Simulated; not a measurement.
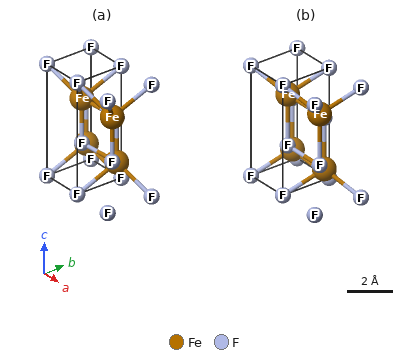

The structure of crystalline Fe$_{2}$F$_{3}$ (built on the A-type sesquioxide_164 type) (coarse preliminary run) before (left) and after (right) a relaxation, at one scale.

A ball-and-stick model of the cell of the calculation, repeated 2 × 1 × 1 with one cell outlined, seen slightly off an axis.

Case: A-type sesquioxide type (P-3m1, No. 164).

All numbers below come from DFT PBE, scalar-relativistic, plane waves, PAW.

Input
```yaml
crystal:
  lattice:
    - [3.388302719, 0.0, 0.0]
    - [-1.6941513595, 2.9343562303, 0.0]
    - [0.0, 0.0, 5.2716486465]
  atoms:
    - { symbol: Fe, position: [0.3333333333, 0.6666666667, 0.245], spin: 3.36 }
    - { symbol: Fe, position: [0.6666666667, 0.3333333333, 0.755], spin: 3.36 }
    - { symbol: F, position: [0.0, 0.0, 0.0] }
    - { symbol: F, position: [0.3333333333, 0.6666666667, 0.645], spin: 0.12 }
    - { symbol: F, position: [0.6666666667, 0.3333333333, 0.355], spin: 0.12 }
basis:
  ecutwfc: 420
kpoints:
  mp_grid: { grid: [6, 6, 4] }
hamiltonian:
  xc: pbe
scf:
  occupations: { method: gaussian, width: 0.1 }
  lower_state_search: "off"
output:
  forces: true
  stress: true
  eigenvalues: true
  populations: true
magnetization:
  spin_polarized: true
relax:
  adjacent_minimum: "off"
  f_tol: 0.04
  max_steps: 70
  cell: { stress_tol: 0.4 }
```

Launched with:
```bash
dft run input.yaml --threads 1 --pin off --max-ram 2560MiB --backend cpu --events-out ev --progress --plain --runs-dir out
```

Summarise the run.

The largest moves relative to the cell, 0.26 Å, are those of Fe1 and Fe2. Fe1 goes along −c. By element the largest moves are Fe 0.26 Å, F 0.07 Å. The drawn cell changes as follows: a = b 3.388 → 3.561 Å (+5.1 %), c 5.272 → 5.192 Å (−1.5 %); the volume changes by +8.8 %. Among the contacts that change: Fe1–F4 2.109 → 2.412 Å, Fe1–F5 2.040 → 2.193 Å, Fe1–F3 2.344 → 2.290 Å. Bond angles that change, for instance: F3–Fe1–F5 163.1° → 174.2°, Fe1–F3–Fe2 87.4° → 77.9°, Fe1–F3–Fe1 92.6° → 102.1°. The space group stays P-3m1 (No. 164). After 7 accepted moves (9 points after the start) the energy has fallen by 0.686 eV per cell of the calculation. The largest force component goes from 1.6 to 0.0033 eV/Å. The pressure goes from 16.82 to 0.21 GPa. The SCF was repeated twice at an unchanged geometry on a basis and grid sized afresh for the cell, which shifted the energy by 35.5 meV per cell of the calculation at most. The run took 29 s on 1 thread of Intel(R) Xeon(R) 6975P-C (Granite Rapids), with other jobs on the host, peak memory 0.42 GiB.
